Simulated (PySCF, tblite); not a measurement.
**C4H13BSi2: geometry, infrared bands and NMR shifts**

Aim: predict the infrared bands and NMR shifts of C4H13BSi2 (`CBC/C=C/[SiH2][SiH3]`).

The runs use tblite 0.8.0 and PySCF 2.14.0, with density-fitted response routines of our own; the level of theory stands in each step. All values are computed, except where a source is named. Atoms count from 0, in the outputs and in this text.

## 1. The starting structure

20 atoms, charge 0, multiplicity 1; geometry from: force field or distance geometry start.

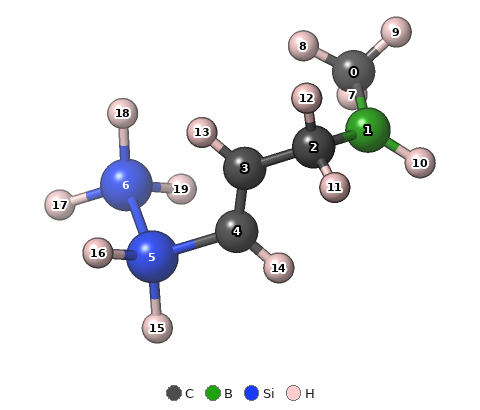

As it starts; carbon dark grey, boron green, silicon blue, hydrogen pink, atoms numbered.

## 2. Geometry optimisation with GFN2-xTB

The job: settings as JSON, then the geometry in Å.

```
{"job": {"kind": "relax", "xc": "GFN2-xTB", "basis": "xTB"}, "charge": 0, "multiplicity": 1}
C     -2.084900     0.028900     1.868300
B     -1.979700    -1.193900     0.859400
C     -1.726100    -0.974200    -0.688400
C     -0.444700    -0.236300    -0.945300
C      0.739900    -0.852800    -0.785700
Si     2.312300     0.070300    -1.064700
Si     2.433000     1.763800     0.390300
H     -1.279600    -0.027900     2.631200
H     -1.994500     0.986100     1.317000
H     -3.083100    -0.002500     2.381900
H     -2.064300    -2.300400     1.289100
H     -1.732900    -1.951400    -1.217600
H     -2.582300    -0.364500    -1.079400
H     -0.481900     0.799600    -1.238200
H      0.791700    -1.886900    -0.499500
H      3.454100    -0.832600    -0.838600
H      2.352300     0.601400    -2.430900
H      3.683200     2.497400     0.187300
H      1.284100     2.659600     0.193300
H      2.398100     1.227000     1.769000
```

Launch:

```bash
$ OMP_NUM_THREADS=1 python probes_run.py task.json out
```

One launch serves the whole session: the jobs run in the order shown.

Output:

```text
step      E/eV     max force
  0    -539.04062    1.403
  1    -539.12715    1.078
  2    -539.17603    0.536
  3    -539.19806    0.323
  4    -539.21891    0.238
  5    -539.22966    0.330
  6    -539.24728    0.283
  7    -539.25914    0.210
  8    -539.26978    0.191
  9    -539.27676    0.169
 10    -539.28164    0.177
 11    -539.28471    0.163
 12    -539.28646    0.084
 13    -539.28744    0.074
 14    -539.28826    0.070
 15    -539.28911    0.081
 16    -539.28994    0.068
 17    -539.29065    0.074
 18    -539.29127    0.059
 19    -539.29188    0.059
 20    -539.29254    0.070
 21    -539.29332    0.077
 22    -539.29431    0.075
 23    -539.29559    0.089
 24    -539.29720    0.087
 25    -539.29900    0.091
 26    -539.30059    0.073
 27    -539.30174    0.078
 28    -539.30274    0.083
 29    -539.30378    0.075
 30    -539.30497    0.086
 31    -539.30651    0.112
 32    -539.30829    0.105
 33    -539.31002    0.090
 34    -539.31147    0.091
 35    -539.31259    0.112
 36    -539.31356    0.104
 37    -539.31444    0.073
 38    -539.31499    0.080
 39    -539.31546    0.081
 40    -539.31594    0.072
 41    -539.31711    0.069
 42    -539.31777    0.076
 43    -539.31864    0.056
 44    -539.31909    0.044
 45    -539.31957    0.047
 46    -539.32022    0.053
 47    -539.32115    0.065
 48    -539.32210    0.061
 49    -539.32298    0.062
 50    -539.32392    0.073
 51    -539.32514    0.095
 52    -539.32662    0.082
 53    -539.32775    0.155
 54    -539.32932    0.074
 55    -539.33060    0.074
 56    -539.33227    0.084
 57    -539.33416    0.098
 58    -539.33615    0.084
 59    -539.33745    0.072
 60    -539.33817    0.082
 61    -539.33893    0.072
 62    -539.33979    0.073
 63    -539.34092    0.074
 64    -539.34149    0.059
 65    -539.34213    0.050
 66    -539.34268    0.063
 67    -539.34329    0.072
 68    -539.34381    0.070
 69    -539.34426    0.045
 70    -539.34465    0.040
 71    -539.34497    0.050
 72    -539.34527    0.046
 73    -539.34566    0.054
 74    -539.34601    0.042
 75    -539.34632    0.030
 76    -539.34652    0.037
 77    -539.34663    0.031
 78    -539.34672    0.023
 79    -539.34681    0.021
 80    -539.34689    0.019
 81    -539.34697    0.023
 82    -539.34705    0.027
 83    -539.34716    0.026
 84    -539.34731    0.025
 85    -539.34745    0.020
 86    -539.34754    0.020
 87    -539.34762    0.021
 88    -539.34772    0.024
 89    -539.34786    0.029
 90    -539.34802    0.029
 91    -539.34814    0.024
 92    -539.34822    0.022
 93    -539.34831    0.025
 94    -539.34842    0.025
 95    -539.34853    0.017
 96    -539.34861    0.018
 97    -539.34867    0.018
 98    -539.34874    0.018
 99    -539.34883    0.023
100    -539.34895    0.025
101    -539.34906    0.025
102    -539.34914    0.026
103    -539.34922    0.022
104    -539.34931    0.018
105    -539.34939    0.018
106    -539.34945    0.018
107    -539.34950    0.018
108    -539.34959    0.022
109    -539.34974    0.027
110    -539.34994    0.026
111    -539.35012    0.023
112    -539.35022    0.028
113    -539.35029    0.027
114    -539.35040    0.025
115    -539.35064    0.024
116    -539.35095    0.028
117    -539.35125    0.027
118    -539.35143    0.032
119    -539.35156    0.030
120    -539.35173    0.030
121    -539.35194    0.029
122    -539.35219    0.032
123    -539.35243    0.029
124    -539.35260    0.030
125    -539.35274    0.023
126    -539.35289    0.017
127    -539.35297    0.015
128    -539.35301    0.018
129    -539.35304    0.012
130    -539.35309    0.012
131    -539.35316    0.018
132    -539.35323    0.017
133    -539.35331    0.017
134    -539.35337    0.014
135    -539.35341    0.014
136    -539.35343    0.012
137    -539.35346    0.012
138    -539.35349    0.016
139    -539.35354    0.016
140    -539.35359    0.020
141    -539.35364    0.020
142    -539.35369    0.019
143    -539.35375    0.021
144    -539.35382    0.024
145    -539.35391    0.024
146    -539.35400    0.025
147    -539.35408    0.021
148    -539.35416    0.025
149    -539.35427    0.028
150    -539.35440    0.036
151    -539.35455    0.031
152    -539.35469    0.022
153    -539.35482    0.024
154    -539.35493    0.029
155    -539.35504    0.038
156    -539.35516    0.047
157    -539.35530    0.026
158    -539.35546    0.025
159    -539.35572    0.032
160    -539.35588    0.036
161    -539.35615    0.026
162    -539.35631    0.026
163    -539.35644    0.022
164    -539.35652    0.024
165    -539.35661    0.020
166    -539.35668    0.016
167    -539.35674    0.012
168    -539.35677    0.017
169    -539.35681    0.013
170    -539.35684    0.013
171    -539.35689    0.011
172    -539.35691    0.009
```

Relaxation path: (not every step is listed)

```
step  energy from step 0 (eV)  largest force (eV/Å)
   0                   0.0000                1.4029
   1                  -0.0865                1.0781
   2                  -0.1354                0.5360
   3                  -0.1574                0.3232
   4                  -0.1783                0.2383
   5                  -0.1890                0.3300
   6                  -0.2067                0.2830
   7                  -0.2185                0.2102
   8                  -0.2292                0.1909
  23                  -0.2550                0.0890
  38                  -0.2744                0.0802
  53                  -0.2871                0.1549
  68                  -0.3032                0.0704
  83                  -0.3065                0.0262
  98                  -0.3081                0.0185
 113                  -0.3097                0.0266
 128                  -0.3124                0.0177
 143                  -0.3131                0.0212
 158                  -0.3148                0.0247
 167                  -0.3161                0.0122
 168                  -0.3161                0.0169
 169                  -0.3162                0.0129
 170                  -0.3162                0.0132
 171                  -0.3163                0.0106
 172                  -0.3163                0.0093
```

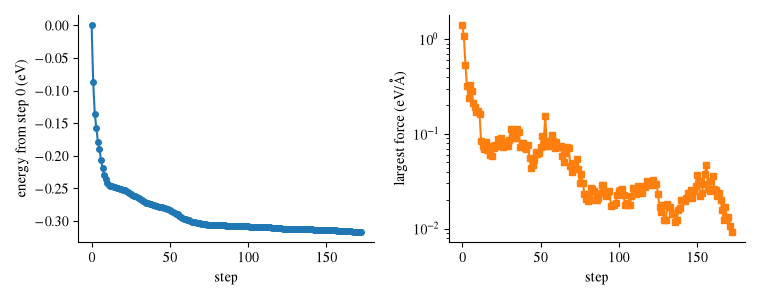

Energy and force, step by step.

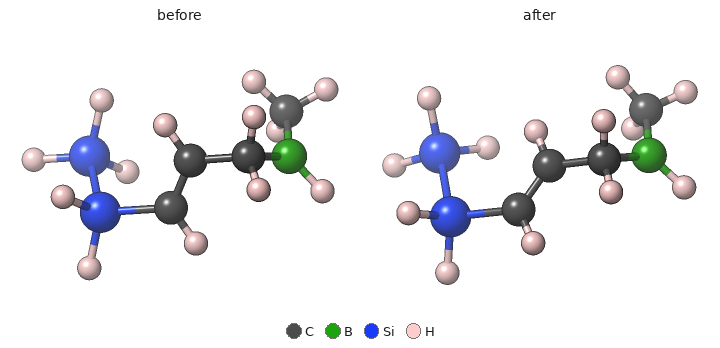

The geometry before (left) and after (right).

Distances of close pairs at the start and the end, largest changes first:

```
   bond  before (Å)  after (Å)  change (Å)
Si5–Si6       2.236      2.307      +0.071
 C4–Si5       1.845      1.879      +0.035
  C0–H9       1.123      1.089      -0.034
 C2–H12       1.121      1.095      -0.027
  C0–H8       1.108      1.087      -0.021
 C2–H11       1.111      1.091      -0.020
  C0–H7       1.111      1.092      -0.019
  C0–B1       1.589      1.570      -0.019
```

The end geometry stands in the next job.

## 3. Infrared spectrum with GFN2-xTB

The job: settings as JSON, then the geometry in Å.

```
{"job": {"kind": "ir", "xc": "GFN2-xTB", "basis": "xTB"}, "charge": 0, "multiplicity": 1}
C     -2.222469     0.000499     1.910782
B     -2.093142    -1.225404     0.938832
C     -1.682326    -1.011324    -0.577146
C     -0.354178    -0.319210    -0.642102
C      0.768023    -0.855159    -1.106109
Si     2.423378     0.033923    -1.141335
Si     2.410940     1.870107     0.255075
H     -1.364675     0.001065     2.585893
H     -2.246020     0.971448     1.421832
H     -3.098203    -0.076036     2.553579
H     -2.270305    -2.308294     1.353669
H     -1.636772    -1.939387    -1.149158
H     -2.419779    -0.359652    -1.056651
H     -0.342026     0.689867    -0.246742
H      0.726396    -1.867447    -1.492865
H      3.449964    -0.955767    -0.771091
H      2.721441     0.389876    -2.540351
H      3.756948     2.385462     0.523219
H      1.650339     3.002005    -0.287358
H      1.817318     1.584108     1.566470
```

Output:

```text
mode    cm-1     km/mol
  1     -45.9      0.18
  2      22.3      0.11
  3      47.6      0.38
  4      72.6      0.04
  5      85.4      1.09
  6     104.2      1.64
  7     137.5      1.56
  8     194.3      0.50
  9     250.6      3.59
 10     368.7     35.01
 11     372.6     33.69
 12     384.8     19.09
 13     445.2     26.96
 14     471.2      0.11
 15     474.5      1.05
 16     571.7     16.95
 17     594.9      6.49
 18     657.4    441.58
 19     713.9     17.09
 20     749.3     98.14
 21     777.1    323.20
 22     797.8    275.65
 23     826.1    115.99
 24     828.6     74.19
 25     830.6    253.29
 26     837.4     87.40
 27     855.0     18.18
 28     930.2     38.73
 29    1016.8     14.14
 30    1025.0     15.94
 31    1065.1     17.69
 32    1092.4     83.19
 33    1169.0    261.49
 34    1198.7     30.46
 35    1272.9      9.50
 36    1313.8      2.12
 37    1381.6     36.37
 38    1465.6      4.25
 39    1478.8      4.68
 40    1495.2      2.40
 41    1668.4    133.92
 42    2150.1    323.40
 43    2168.1    162.15
 44    2212.0    547.98
 45    2217.0    367.55
 46    2229.3    236.03
 47    2618.3    154.13
 48    2933.4     27.42
 49    2985.9     21.84
 50    2989.6     30.68
 51    3018.4     28.12
 52    3019.1     32.86
 53    3030.4     57.06
 54    3036.2     68.75
```

The strongest bands and the atoms that carry them (share of the mass-weighted mode):

```
cm⁻¹  km/mol                                   atoms
 657   441.6                      H16 40 %, H15 38 %
 777   323.2                                 C4 12 %
 798   275.6  H18 12 %, H19 12 %, H15 12 %, H17 11 %
 831   253.3  H17 23 %, H18 20 %, H15 19 %, H16 19 %
1169   261.5    B1 34 %, H10 15 %, C2 14 %, H14 10 %
2150   323.4                      H16 66 %, H15 28 %
2212   548.0                      H19 55 %, H18 39 %
2217   367.6                      H18 51 %, H19 36 %
```

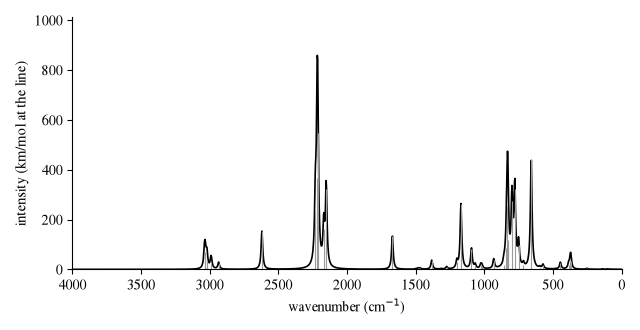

The infrared spectrum from these modes, unscaled. Lines are broadened to a width of 14 cm⁻¹ (Lorentzian).

## 4. Shielding tensors: PBE0/pcSseg-1

The job, as its differences from that of step 3:

```diff
@@ -1,2 +1,2 @@
-{"job": {"kind": "ir", "xc": "GFN2-xTB", "basis": "xTB"}, "charge": 0, "multiplicity": 1}
+{"job": {"kind": "nmr", "xc": "PBE0", "basis": "pcSseg-1"}, "charge": 0, "multiplicity": 1}
 C     -2.222469     0.000499     1.910782
```

With the program's defaults for keys left out, this is: GIAO PBE0/pcSseg-1 NMR shielding, non-relativistic, gas phase.

Output:

```text
coarse grid: 16744 points
cycle   1  E = -763.4226773681  dE =  2.938e-01  |g| = 4.556e-01  |ddm| = 3.831e+00
cycle   2  E = -763.4150179504  dE =  7.659e-03  |g| = 4.866e-01  |ddm| = 8.362e-01
cycle   3  E = -763.4785366555  dE = -6.352e-02  |g| = 4.343e-02  |ddm| = 4.846e-01
cycle   4  E = -763.4788215138  dE = -2.849e-04  |g| = 3.148e-02  |ddm| = 7.208e-02
cycle   5  E = -763.4790765591  dE = -2.550e-04  |g| = 7.463e-03  |ddm| = 3.294e-02
cycle   6  E = -763.4790900202  dE = -1.346e-05  |g| = 2.574e-03  |ddm| = 9.440e-03
cycle   7  E = -763.4790917165  dE = -1.696e-06  |g| = 2.255e-04  |ddm| = 2.324e-03
final grid: 149728 points
cycle   8  E = -763.5176092846  dE = -3.373e-05  |g| = 7.602e-03  |ddm| = 2.693e-02
cycle   9  E = -763.5176049238  dE =  4.361e-06  |g| = 8.573e-03  |ddm| = 1.474e-02
cycle  10  E = -763.5176245523  dE = -1.963e-05  |g| = 7.565e-04  |ddm| = 8.148e-03
cycle  11  E = -763.5176246774  dE = -1.251e-07  |g| = 3.015e-04  |ddm| = 9.205e-04
cycle  12  E = -763.5176246994  dE = -2.204e-08  |g| = 7.323e-05  |ddm| = 2.841e-04
cycle  13  E = -763.5176247008  dE = -1.362e-09  |g| = 2.086e-05  |ddm| = 9.150e-05
cycle  14  E = -763.5176247009  dE = -1.103e-10  |g| = 3.062e-06  |ddm| = 2.118e-05
converged SCF energy = -763.5176247009

GIAO shielding tensors (ppm)
atom      isotropic    diamagn.    paramagn.     s11        s22        s33       span
  0 C      171.528     253.023     -81.496    145.132    178.666    190.785     45.654
  1 B       14.260     189.970    -175.710    -59.489    -21.099    123.369    182.859
  2 C      140.857     250.506    -109.649    111.127    141.573    169.872     58.746
  3 C       32.911     261.381    -228.470    -87.558     38.848    147.443    235.002
  4 C       58.766     260.239    -201.473    -46.135     59.255    163.177    209.312
  5 Si     430.849     881.392    -450.543    391.363    424.333    476.852     85.488
  6 Si     470.739     881.018    -410.279    458.309    472.345    481.564     23.255
  7 H       30.946      31.561      -0.615     26.531     30.220     36.087      9.556
  8 H       30.444      33.218      -2.774     27.254     30.527     33.551      6.297
  9 H       30.383      27.490       2.893     26.430     28.141     36.579     10.148
 10 H       23.924      29.617      -5.693     18.536     26.072     27.165      8.629
 11 H       28.595      31.643      -3.047     25.954     28.124     31.708      5.754
 12 H       29.247      30.427      -1.180     25.543     28.013     34.185      8.641
 13 H       25.331      38.543     -13.212     21.633     23.252     31.108      9.475
 14 H       25.626      33.412      -7.785     23.947     24.487     28.444      4.497
 15 H       27.507      29.136      -1.629     23.947     25.750     32.823      8.876
 16 H       27.354      28.629      -1.275     24.023     25.336     32.703      8.680
 17 H       28.349      28.781      -0.432     24.944     25.685     34.419      9.475
 18 H       28.165      30.292      -2.127     25.144     26.071     33.279      8.135
 19 H       28.372      31.166      -2.794     24.792     27.021     33.302      8.510
```

Wall time 65 s (1 thread of Arm Neoverse N1, shared host); peak memory 0.89 GiB.

Shifts follow as δ = σ(reference) − σ, with reference shieldings (ppm) from runs at the same level and on the same kind of geometry: 1H TMS 31.72, 13C TMS 186.9, 29Si TMS 349.2, 11B BF3·OEt2 100.1. The references are single molecules in the gas phase. Atoms listed in one row are averaged.

```
        atoms                                 environment  σ (ppm)  δ (ppm)  δ scaled to CDCl3
           C3                                   alkene CH     32.9    154.0              148.4
           C4                                   alkene CH     58.8    128.2              123.2
           C2                 allylic sp3 CH2 bonded to B    140.9     46.1               43.0
           C0                   methyl carbon bonded to B    171.5     15.4               13.1
          H10           hydrogen on a boron bonded to 2 C    23.92     7.79                  –
          H13                    hydrogen on an alkene CH    25.33     6.39               6.13
          H14                    hydrogen on an alkene CH    25.63     6.09               5.85
     H15, H16       hydrogen on a silicon bonded to C, Si    27.43     4.29                  –
H17, H18, H19          hydrogen on a silicon bonded to Si    28.30     3.42                  –
     H11, H12  hydrogen on an allylic sp3 CH2 bonded to B    28.92     2.80               2.74
   H7, H8, H9     hydrogen on a methyl carbon bonded to B    30.59     1.13               1.17
           B1                      boron bonded to 2 C, H     14.3     85.8                  –
          Si5                silicon bonded to C, Si, 2 H    430.8    -81.7                  –
          Si6                   silicon bonded to Si, 3 H    470.7   -121.6                  –
```

The scaled column applies a straight-line fit of computed shieldings to shifts measured in CDCl3 (root-mean-square error 0.16 ppm for H, 1.9 ppm for C).

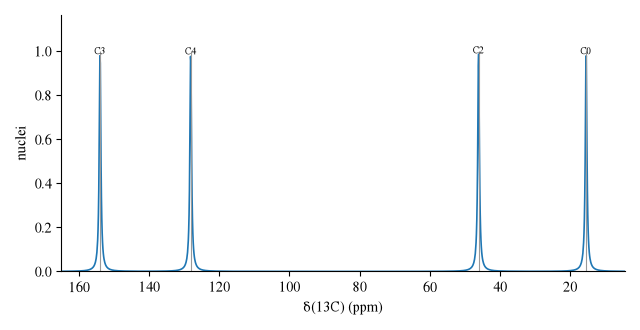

13C lines at the computed shifts, without couplings. Lines are broadened to a width of 0.55 ppm (Lorentzian).

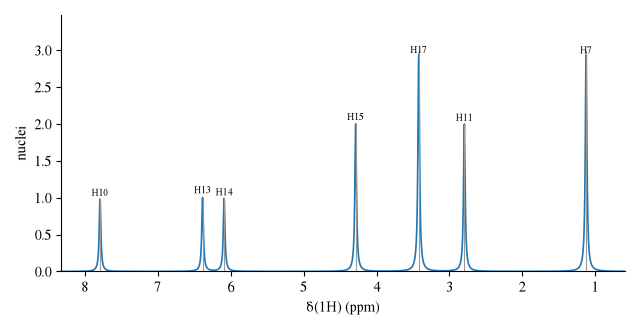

1H lines at the computed shifts, without couplings. Lines are broadened to a width of 0.03 ppm (Lorentzian).

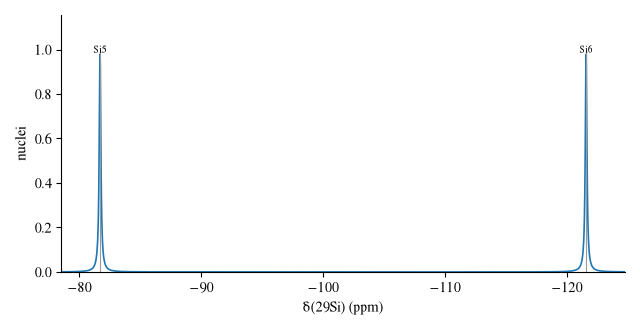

29Si lines at the computed shifts, without couplings. Lines are broadened to a width of 0.16 ppm (Lorentzian).

The run also stored atomic charges by several schemes (e):

```
atoms  Mulliken    IAO  Hirshfeld  ESP fit
   C0     -0.52  -0.58      -0.19    -0.71
   B1      0.31   0.23       0.20     0.64
   C2     -0.33  -0.41      -0.14    -0.57
   C3     -0.26  -0.09      -0.02     0.08
   C4     -0.37  -0.44      -0.15    -0.43
  Si5      0.40   0.46       0.24     0.29
  Si6      0.11   0.26       0.21     0.16
```

IAO charges:

C0 -0.58; B1 0.23; C2 -0.41; C3 -0.09; C4 -0.44; Si5 0.46; Si6 0.26; H7 0.17; H8 0.14; H9 0.16; H10 0.00; H11 0.14; H12 0.16; H13 0.13; H14 0.15; H15 -0.11; H16 -0.11; H17 -0.09; H18 -0.10; H19 -0.10

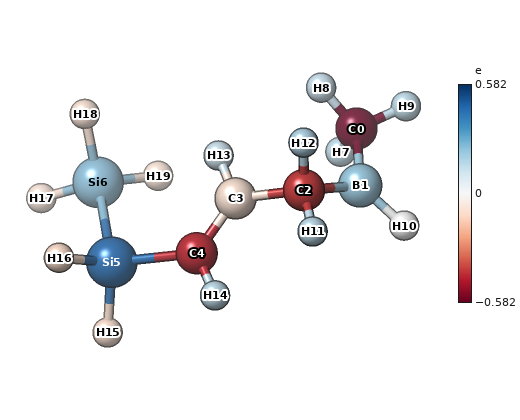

IAO charges, as colours on the atoms.

Mayer bond orders: C0–B1 1.06, B1–C2 0.97, C2–C3 1.04, C3–C4 1.90, C4–Si5 0.91, Si5–Si6 0.92.

## 5. Outcome

| quantity | value |
| --- | --- |
| strongest single infrared mode (GFN2-xTB) | 2212 cm⁻¹, 548 km/mol |
| zero-point energy (GFN2-xTB) | 92.4 kcal/mol |
| 13C shifts against TMS (PBE0/pcSseg-1) | 154.0, 128.2, 46.1, 15.4 ppm |
| 1H shifts against TMS (PBE0/pcSseg-1, means over atoms taken as alike) | 7.79, 6.39, 6.09, 4.29, 3.42, 2.80, 1.13 ppm |
| 11B shifts against BF3·OEt2 (PBE0/pcSseg-1) | 85.8 ppm |
| 29Si shifts against TMS (PBE0/pcSseg-1) | -81.7, -121.6 ppm |

What this shows: Over 172 steps the energy fell by 0.316 eV; of the close pairs, Si5–Si6 changed most, 2.236 to 2.307 Å. The lowest mode is imaginary (46i cm⁻¹), so the xTB geometry is not a minimum. The strongest single mode, at 2212 cm⁻¹, moves mainly H19 and H18. GFN2-xTB is a fitted tight-binding method: band positions and strengths are rough. Its intensities can rank the bands wrongly. At PBE0/pcSseg-1: The largest span, 235 ppm, is at C3, where the paramagnetic term is -228 ppm.
